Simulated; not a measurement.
**CoSi+ (triplet): trial inputs and their diagnosis**

2 inputs are run for CoSi+ (triplet) as typed; the log has to tell whether the result can be used and what must change.

Program: an electronic-structure code, Gaussian basis. Level of theory: the settings change from run to run. These are calculated values, not measurements.

20 further runs of the same task are left out: 12 that didn't finish, 8 set aside as unsound or not needed.

## 1. What is computed

The geometry is a PBE0/def2-TZVP stationary point (not a proven minimum) of the parent state, kept for this charge and spin.

2 atoms, charge 1, spin multiplicity 3.

Atoms are counted from 1 here; the program's logs count them from 0.

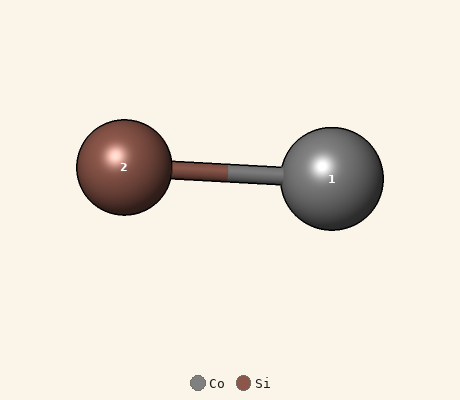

The structure; cobalt grey, silicon brown; atoms are numbered from 1 in the order of the file.

## 2. Attempt 1

Input file in.yaml:

```yaml
crystal:
  periodic: [false, false, false]
  atoms:
    - {symbol: Co, position_ang: [0.000000, 0.000000, 0.000000]}
    - {symbol: Si, position_ang: [0.000000, 0.000000, 2.230600]}
basis:
  gaussian: {orbitals: def2-SVP}
total_charge: 1
magnetization: {spin_polarized: false, initial_magnetization: 2}
correlation: {active_space: {window: {electrons: 4, orbitals: 4}, states: [{multiplicity: 3, weights: [1, 1]}], root: 5}}
```

Command:

```bash
$ dft run in.yaml --threads 1 --pin off --events-out ev --progress --plain --max-ram 2393MiB
```

The program printed:

```text
Error: the active space averages no state 5, counted from zero
```

Wall time 0.03 s (1 thread of Arm Neoverse V2, shared host).

Diagnosis: The run was refused. The root asked for lies beyond the states averaged. Cure: average more states or name a lower root.

## 3. Attempt 2

Input file in.yaml:

```yaml
crystal:
  periodic: [false, false, false]
  atoms:
    - {symbol: Co, position_ang: [0.000000, 0.000000, 0.000000]}
    - {symbol: Si, position_ang: [0.000000, 0.000000, 2.230600]}
basis:
  gaussian: {orbitals: def2-SVP}
total_charge: 1
magnetization: {spin_polarized: false, initial_magnetization: 2}
correlation: {method: fic_mrcisd_q, electrons: outside_noble_gas, active_space: {window: {electrons: 4, orbitals: 4}, states: [{multiplicity: 3, weights: [1, 1]}], root: 2}}
```

Same command.

The program printed:

```text
Error: the active space averages no state 2, counted from zero
```

Wall time 0.03 s (1 thread of Arm Neoverse V2, shared host).

What is wrong: The run was refused. The root asked for lies beyond the states averaged. Cure: average more states or name a lower root.

## 4. Summary

| attempt | level | ended | cause | time |
| --- | --- | --- | --- | --- |
| 1 | CASSCF(4,4)/def2-SVP | refused | the root asked for lies beyond the states averaged | 0.03 s |
| 2 | MRCISD+Q(4,4)/def2-SVP | refused | the root asked for lies beyond the states averaged | 0.03 s |

2 refused.
